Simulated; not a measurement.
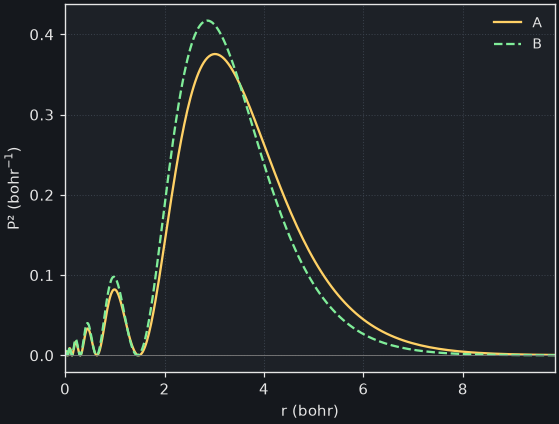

Two nuclei with the same 100 electrons, [Rn] 5f12 7s2 (5f5/2: 6, 5f7/2: 6), were computed: Md⁺; Z = 100.5 with 100 electrons. All numbers are computed, not measured: Dirac Kohn-Sham, PBE, spin-unpolarised, spherical densities, finite nucleus (the in-house radial solver).

The plot shows P² of the 7s orbital in both runs (large components where relativistic).

Assign A and B.

Answer. A is Z = 100.5 with 100 electrons (⟨r⟩ = 3.52 bohr, eigenvalue −7.39 eV); B is Md⁺ (⟨r⟩ = 3.27 bohr, eigenvalue −11.2 eV). The larger nuclear charge pulls the orbital in.

Time and hardware: two timed runs behind this took 0.2 s of wall time each, on one thread (processor not recorded).
